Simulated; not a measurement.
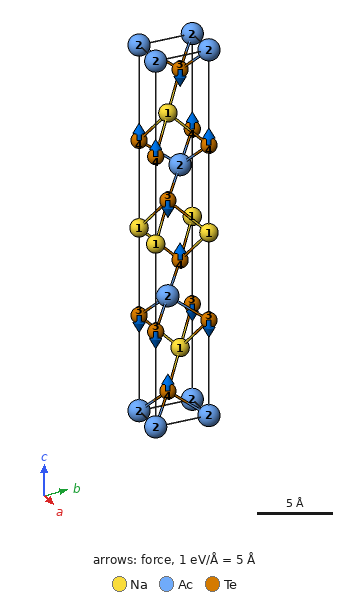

Starting geometry of solid NaAcTe2 (built on the NaFeO2 type) (coarse preliminary run) with the computed forces as blue arrows. The picture is a ball-and-stick view of the conventional cell (3 times the calculation's cell), seen slightly off an axis. Lengths and directions refer to the drawn axes.

Case: volume 43.850 Å^3/atom.

Level of theory: DFT PBE, scalar-relativistic, plane waves, PAW. Settings: plane-wave cutoff 600 eV; k-point mesh 4 × 4 × 4; occupations gaussian; smearing width 0.05 eV; no spin polarisation; cell relaxed at fixed volume; force threshold 0.04 eV/Å; at most 40 steps.

Is this structure relaxed? If not, where do the atoms go?

Answer. It isn't relaxed: the largest force vector, on Te atoms, is 0.25 eV/Å. The atoms end up moving mostly along the starting forces (cosine between the two patterns 1.00). The energy falls by 21.7 meV per cell of the calculation in 1 accepted move (2 points after the start). Largest force component: 0.25 eV/Å at the start, 0.007 eV/Å at the end. The pressure goes from −1.83 to −2.47 GPa. The SCF was repeated once at an unchanged geometry on a basis and grid sized afresh for the cell, which shifted the energy by less than 0.05 meV per cell of the calculation at most. The largest moves relative to the cell, 0.067 Å, are those of Te3 and Te4. Te4 goes along +c. Ac and Na stay in place. The drawn cell changes at constant volume: a = b 4.906 → 4.929 Å (+0.5 %), c 25.246 → 25.012 Å (−0.9 %). Some distances before and after: Na1–Te3 3.694 → 3.648 Å, Ac2–Te3 3.375 → 3.414 Å. The space group stays R-3m (No. 166).

Run time: a run of the PBE fixed-volume relaxation behind this (4 atoms in its input) took 11 s of wall time on 2 threads of Intel Xeon Platinum 8559C (Emerald Rapids). The command was `dft run input.yaml --threads 2 --pin off --max-ram 3072MiB --backend cpu --events-out ev --progress --plain --runs-dir out`. The host was shared with other jobs. The program was a development build.
